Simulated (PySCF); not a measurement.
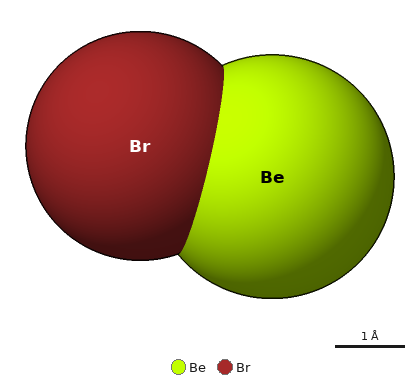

A diatomic species, drawn at its PBE0/3-21G (UKS) bond length. State: neutral, doublet. Singly occupied orbitals: σ↑. Program: PySCF 2.14.0; non-relativistic.

Give the equilibrium distance, the harmonic wavenumber and the dissociation energy to ground-configuration atoms with CCSD(T)/3-21G (UHF); CCSD/3-21G (UHF); HF/3-21G (UHF); LC-wPBE/3-21G (UKS); MP2/3-21G (UHF); PBE/3-21G (UKS); PBE0/3-21G (UKS); PBEsol/3-21G (UKS).

The species is BeBr.

```
              level  r_e (Å)  ω_e (cm⁻¹)  D_e (eV)
CCSD(T)/3-21G (UHF)    1.993         689      2.43
   CCSD/3-21G (UHF)    1.992         691      2.39
     HF/3-21G (UHF)    1.996         698      2.80
LC-wPBE/3-21G (UKS)    1.966         717      3.29
    MP2/3-21G (UHF)    1.989         700      2.84
    PBE/3-21G (UKS)    1.984         685      3.56
   PBE0/3-21G (UKS)    1.978         699      3.45
 PBEsol/3-21G (UKS)    1.979         690      3.74
```
